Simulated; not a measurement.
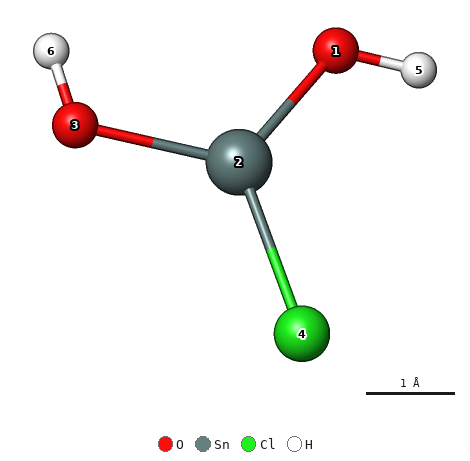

The structure as given in the input (ball-and-stick view, seen at a tilt; atoms are numbered from 1 in the order of the input). Sticks mark near contacts. Bond lengths as drawn: Cl–Sn 2.28 Å, H–O 0.98 Å and O–Sn 1.93 to 1.94 Å.

## Run report: SnH2ClO2 (charge +1), single-point calculation

- system: SnH2ClO2, charge +1
- method: wB97M-V/def2-SVP, RKS, core potentials def2-SVP

The geometry was optimised with B3LYP/def2-SVP.

### Input file
```yaml
crystal:
  periodic: [false, false, false]
  atoms:
    - {symbol: O, position_ang: [-0.490584, 1.542375, -0.260006]}
    - {symbol: Sn, position_ang: [-0.108267, -0.351902, -0.159967]}
    - {symbol: O, position_ang: [1.286179, -0.902420, 1.052258]}
    - {symbol: Cl, position_ang: [-1.162194, -1.986776, -1.347968]}
    - {symbol: H, position_ang: [-1.198337, 1.810916, -0.877383]}
    - {symbol: H, position_ang: [1.715303, -0.176292, 1.546866]}
basis:
  gaussian: {orbitals: def2-SVP}
total_charge: 1
hamiltonian: {xc: {name: wB97M-V}}
```

Launch command:
```bash
dft run input.yaml --threads 1 --pin off --max-ram 3480MiB --events-out events.jsonl --progress --plain --runs-dir runs
```

### What the program printed
```
Functional definition: wB97M-V
  name "wB97M-V"
  parameter omega = 0.3/bohr
  parameter cx = 0.15
  parameter cx01 = 1.007
  parameter cx10 = 0.259
  parameter css00 = 0.443
  parameter css04 = -1.437
  parameter css10 = -4.535
  parameter css20 = -3.390
  parameter css43 = 4.278
  parameter cos00 = 1.000
  parameter cos10 = 1.358
  parameter cos20 = 2.924
  parameter cos21 = -8.812
  parameter cos60 = -1.390
  parameter cos61 = 9.142
  parameter b = 6.0
  parameter c = 0.01
  gx(w, u) = 1 - cx + cx01*u + cx10*w
  gss(w, u) = css00 + css04*u^4 + css10*w + css20*w^2 + css43*w^4*u^3
  gos(w, u) = cos00 + cos10*w + (cos20 + cos21*u)*w^2 + (cos60 + cos61*u)*w^6
  exchange = spin_sum(e_x_unif_sr(omega)*gx(b97_w, b97_u_x)) + cx*exact_x_sr(omega) + exact_x_lr(omega)
  correlation = spin_sum(e_c_pw_mod_same_spin*gss(b97_w, b97_u_same))
      + integral(e_c_pw_mod_opposite_spin*gos(b97_w_opposite, b97_u_opposite)) + vv10(b, c)
862 factors; integrals over basis functions are off by at most 5.7e-4 eV
198 factors; integrals over basis functions are off by at most 6.9e-6 eV
mean field evaluation 1: about -22449.2209 eV, gradient 8.6e1 eV
mean field evaluation 2: about -22433.5723 eV, gradient 1.2e2 eV
mean field evaluation 4: about -22463.1481 eV, gradient 3.3e0 eV
mean field evaluation 8: about -22463.2462 eV, gradient 5.2e-1 eV
mean field evaluation 16: about -22463.2470 eV, gradient 1.5e-4 eV
mean field -22463.24699701 eV, -825.5091010045 hartree, gradient 4.3e-5 eV, S^2 0.000000; 0 other end points of the search recorded, 0 dependent functions left out
reference -22463.24703754 eV, -825.5091024940 hartree; 28, 28 occupied and 54, 54 virtual orbitals, 862 factors
Total energy: -22463.24703754 eV, -825.5091024940 hartree
```

### Key numbers

```csv
quantity,value
outcome,converged
total energy,−825.509102 hartree
basis functions,82
SCF solution under orbital rotations,stable
hardware,"1 thread of Arm Neoverse V2, 24 GiB of memory available, shared host"
wall time,11 s
peak memory,0.23 GiB
```
